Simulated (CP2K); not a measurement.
# GaCl (SMILES [Cl][Ga]): PBE0/TZV2P-MOLOPT-PBE0-GTH (core potential)

What is the energy change on altering one bond length of GaCl at PBE0/TZV2P-MOLOPT-PBE0-GTH (core potential)? 

Program for the calculation: CP2K 2026.2.

8 further runs of the same task are left out: 5 that didn't finish, 3 set aside as unsound or not needed.

## 1. The structure to begin with

GaCl has 2 atoms, charge 0, and is taken as a singlet. As SMILES, `[Cl][Ga]`. Geometry: relaxed at PBE0-D4/def2-TZVP.

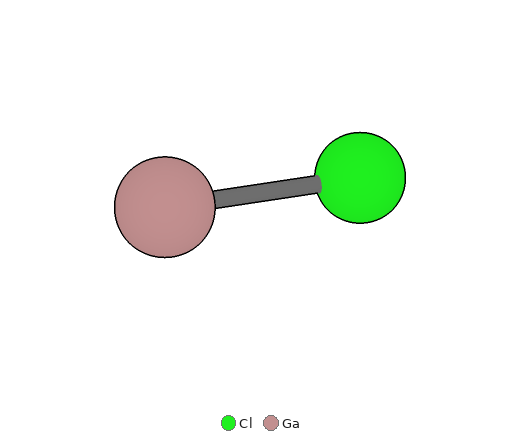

The structure, seen from a chosen angle (chlorine green, gallium pink).

## 2. A single-point energy at PBE0/TZV2P-MOLOPT-PBE0-GTH (core potential)

The input, molecule.xyz:

```xyz
2

Cl     0.000000     0.000000    -0.023560
Ga     0.000000     0.000000     2.192160
```

The input, mol.inp:

```
&GLOBAL
 PROJECT mol
 RUN_TYPE ENERGY
 PRINT_LEVEL MEDIUM
&END

&FORCE_EVAL
 METHOD QUICKSTEP
 &DFT
  BASIS_SET_FILE_NAME BASIS_MOLOPT_UZH
  BASIS_SET_FILE_NAME BASIS_ADMM_UZH
  POTENTIAL_FILE_NAME POTENTIAL_UZH
  CHARGE 0
  MULTIPLICITY 1
  &QS
   METHOD GPW
   EPS_DEFAULT 1.0E-10
  &END
  &MGRID
   CUTOFF 400
   REL_CUTOFF 50
   NGRIDS 4
  &END
  &POISSON
   PERIODIC NONE
   POISSON_SOLVER MULTIPOLE
  &END
  &SCF
   SCF_GUESS ATOMIC
   EPS_SCF 1.0E-06
   MAX_SCF 30
   &OT ON
    MINIMIZER DIIS
    PRECONDITIONER FULL_SINGLE_INVERSE
   &END
   &OUTER_SCF
    EPS_SCF 1.0E-06
    MAX_SCF 5
   &END
  &END
  &XC
   &XC_FUNCTIONAL
    &PBE
     SCALE_X 0.75
     SCALE_C 1.0
    &END
   &END
   &HF
    FRACTION 0.25
    &SCREENING
     EPS_SCHWARZ 1.0E-09
     SCREEN_ON_INITIAL_P F
    &END
    &INTERACTION_POTENTIAL
     POTENTIAL_TYPE COULOMB
    &END
    &MEMORY
     MAX_MEMORY 1050
    &END
   &END
  &END
  &AUXILIARY_DENSITY_MATRIX_METHOD
   ADMM_TYPE ADMMS
   EXCH_CORRECTION_FUNC PBEX
  &END
  &PRINT
   &MOMENTS
    PERIODIC F
    REFERENCE COM
    MAX_MOMENT 1
   &END
   &MO_CUBES
    NLUMO 1
    NHOMO -1
    WRITE_CUBE F
   &END
   &HIRSHFELD OFF
   &END
  &END
 &END
 &SUBSYS
  &CELL
   ABC [angstrom] 7 7 9.2
   PERIODIC NONE
  &END
  &TOPOLOGY
   COORD_FILE_NAME molecule.xyz
   COORD_FILE_FORMAT XYZ
   &CENTER_COORDINATES
   &END
  &END
  &KIND Cl
   BASIS_SET ORB TZV2P-MOLOPT-PBE0-GTH-q7
   BASIS_SET AUX_FIT admm-tzp-q7
   POTENTIAL GTH-PBE0-q7
  &END
  &KIND Ga
   BASIS_SET ORB TZV2P-MOLOPT-PBE0-GTH-q13
   BASIS_SET AUX_FIT admm-tzp-q13
   POTENTIAL GTH-PBE0-q13
  &END
 &END
&END
```

Started as:

```sh
$ OMP_NUM_THREADS=1 cp2k.psmp mol.inp > mol.out
```

What it wrote, cut to the lines that bear on the results:

```text
CP2K| version string:                                       CP2K version 2026.2
[...]
 GLOBAL| Method name                                                        CP2K
[...]
 GLOBAL| Run type                                                         ENERGY
[...]
 DFT| Spin restricted Kohn-Sham (RKS) calculation                            RKS
 DFT| Multiplicity                                                             1
[...]
 DFT| Charge                                                                   0
[...]
 FUNCTIONAL| PBE:
 QS| Method:                                                                 GPW
[...]
 QS| Density cutoff [a.u.]:                                                200.0
[...]
 QS| Relative density cutoff [a.u.]:                                        25.0
[...]
                             - Atoms:                                          2
[...]
                             - Spherical basis functions:                     70
[...]
 Number of electrons:                                                         20
[...]
     1 OT DIIS     0.80E-01    1.7     0.18932607       -89.1677115306 -8.92E+01
[...]
     3 OT DIIS     0.80E-01    1.1     0.00000047       -90.3516721340 -1.42E-10
  *** SCF run converged in     3 steps ***
[...]
  Overlap energy of the core charge distribution:               0.00000000129576
  Self energy of the core charge distribution:               -131.03872137333872
  Core Hamiltonian energy:                                     36.15168894112880
  Hartree energy:                                              17.17597422906137
  Exchange-correlation energy:                                -10.05095222245634
  Hartree-Fock Exchange energy:                                -2.58966170973879
  Total energy:                                               -90.35167213404789
[...]
                     Mulliken Population Analysis
 #  Atom  Element  Kind  Atomic population                           Net charge
       1     Cl       1          7.426547                             -0.426547
       2     Ga       2         12.573453                              0.426547
 # Total charge                             20.000000                 -0.000000
[...]
  Dipole moment [Debye]
    X=  0.4462854E-05 Y= -0.1418546E-04 Z=  0.2534581E+01  Total=      2.5345806
[...]
 HOMO - LUMO gap [eV] :    5.879970
 ENERGY| Total FORCE_EVAL ( QS ) energy [hartree]            -90.351672134047888
[...]
```

Wall time 37 s (1 thread of Arm Neoverse V2, shared host); peak memory 0.55 GiB.

## 3. The distorted shape

The input, molecule.xyz:

```xyz
2

Cl     0.000000     0.000000    -1.796140
Ga     0.000000     0.000000     2.192160
```

The input, qs.inp:

```
&GLOBAL
  PROJECT_NAME qs
  RUN_TYPE ENERGY
  PRINT_LEVEL MEDIUM
&END GLOBAL
&FORCE_EVAL
  METHOD Quickstep
  &DFT
    BASIS_SET_FILE_NAME BASIS_MOLOPT_UZH
    BASIS_SET_FILE_NAME BASIS_ADMM_UZH
    POTENTIAL_FILE_NAME POTENTIAL_UZH
    &QS
      METHOD GPW
      EPS_DEFAULT 1.0E-10
    &END QS
    &MGRID
      CUTOFF 400
      REL_CUTOFF 50
      NGRIDS 4
    &END MGRID
    &POISSON
      PERIODIC NONE
      POISSON_SOLVER MULTIPOLE
    &END POISSON
    &SCF
      SCF_GUESS ATOMIC
      EPS_SCF 1.0E-06
      MAX_SCF 50
      &OT
        MINIMIZER CG
        PRECONDITIONER FULL_ALL
      &END OT
      &OUTER_SCF
        EPS_SCF 1.0E-06
        MAX_SCF 8
      &END OUTER_SCF
    &END SCF
    &XC
      &XC_FUNCTIONAL
        &PBE
          SCALE_X 0.75
          SCALE_C 1.0
        &END PBE
      &END XC_FUNCTIONAL
      &HF
        FRACTION 0.25
        &SCREENING
          EPS_SCHWARZ 1.0E-09
        &END SCREENING
        &MEMORY
          MAX_MEMORY 1050
        &END MEMORY
      &END HF
    &END XC
    &AUXILIARY_DENSITY_MATRIX_METHOD
      ADMM_TYPE ADMMS
      EXCH_CORRECTION_FUNC PBEX
    &END AUXILIARY_DENSITY_MATRIX_METHOD
    &PRINT
      &MOMENTS
        PERIODIC F
        REFERENCE COM
        MAX_MOMENT 1
      &END MOMENTS
      &MO_CUBES
        NLUMO 1
        NHOMO -1
        WRITE_CUBE F
      &END MO_CUBES
      &HIRSHFELD OFF
      &END HIRSHFELD
    &END PRINT
  &END DFT
  &SUBSYS
    &CELL
      ABC 7 7 11
      PERIODIC NONE
    &END CELL
    &TOPOLOGY
      COORD_FILE_NAME molecule.xyz
      COORD_FILE_FORMAT XYZ
      &CENTER_COORDINATES
      &END CENTER_COORDINATES
    &END TOPOLOGY
    &KIND Cl
      BASIS_SET ORB TZV2P-MOLOPT-PBE0-GTH-q7
      BASIS_SET AUX_FIT admm-tzp-q7
      POTENTIAL GTH-PBE0-q7
    &END KIND
    &KIND Ga
      BASIS_SET ORB TZV2P-MOLOPT-PBE0-GTH-q13
      BASIS_SET AUX_FIT admm-tzp-q13
      POTENTIAL GTH-PBE0-q13
    &END KIND
  &END SUBSYS
&END FORCE_EVAL
```

Started as:

```sh
$ OMP_NUM_THREADS=1 cp2k.psmp -i qs.inp > qs.out 2>&1
```

What it wrote, cut to the lines that bear on the results:

```text
CP2K| version string:                                       CP2K version 2026.2
[...]
 GLOBAL| Method name                                                        CP2K
[...]
 GLOBAL| Run type                                                         ENERGY
[...]
 DFT| Spin restricted Kohn-Sham (RKS) calculation                            RKS
 DFT| Multiplicity                                                             1
[...]
 DFT| Charge                                                                   0
[...]
 FUNCTIONAL| PBE:
 QS| Method:                                                                 GPW
[...]
 QS| Density cutoff [a.u.]:                                                200.0
[...]
 QS| Relative density cutoff [a.u.]:                                        25.0
[...]
                             - Atoms:                                          2
[...]
                             - Spherical basis functions:                     70
[...]
 Number of electrons:                                                         20
[...]
     1 OT CG       0.15E+00    1.9     0.24121266       -88.4069142872 -8.84E+01
[...]
    34 OT CG       0.20E+00    1.2     0.00000084       -90.2398575955 -1.22E-10
  *** SCF run converged in    34 steps ***
[...]
  Overlap energy of the core charge distribution:               0.00000000000000
  Self energy of the core charge distribution:               -131.03872137333872
  Core Hamiltonian energy:                                     35.99635821314113
  Hartree energy:                                              17.35631493939863
  Exchange-correlation energy:                                 -9.98769545597376
  Hartree-Fock Exchange energy:                                -2.56611391873728
  Total energy:                                               -90.23985759551002
[...]
                     Mulliken Population Analysis
 #  Atom  Element  Kind  Atomic population                           Net charge
       1     Cl       1          7.656435                             -0.656435
       2     Ga       2         12.343565                              0.656435
 # Total charge                             20.000000                 -0.000000
[...]
  Dipole moment [Debye]
    X= -0.5737296E-05 Y=  0.2143719E-05 Z=  0.1269945E+02  Total=     12.6994545
[...]
 HOMO - LUMO gap [eV] :    1.775624
 ENERGY| Total FORCE_EVAL ( QS ) energy [hartree]            -90.239857595510017
[...]
```

Run time: 70 s. Hardware: 1 thread of Arm Neoverse V2, shared host; peak memory 0.6 GiB.

## 4. What came out

Level: PBE0/TZV2P-MOLOPT-PBE0-GTH (core potential).

| quantity | value |
| --- | --- |
| first shape: total energy | -90.35167 Eh |
| first shape: dipole moment | 2.53 D |
| first shape: HOMO energy | -7.44 eV |
| first shape: LUMO energy | -1.56 eV |
| first shape: HOMO–LUMO gap | 5.88 eV |
| distorted shape: total energy | -90.23986 Eh |
| distorted shape: dipole moment | 12.70 D |
| distorted shape: HOMO energy | -5.48 eV |
| distorted shape: LUMO energy | -3.71 eV |
| distorted shape: HOMO–LUMO gap | 1.78 eV |
| energy change with the Cl1–Ga2 bond stretched from 2.216 to 3.988 Å | 3.043 eV |

In words: With the Cl1–Ga2 bond stretched from 2.216 to 3.988 Å the energy rises by 3.04 eV (70 kcal/mol).
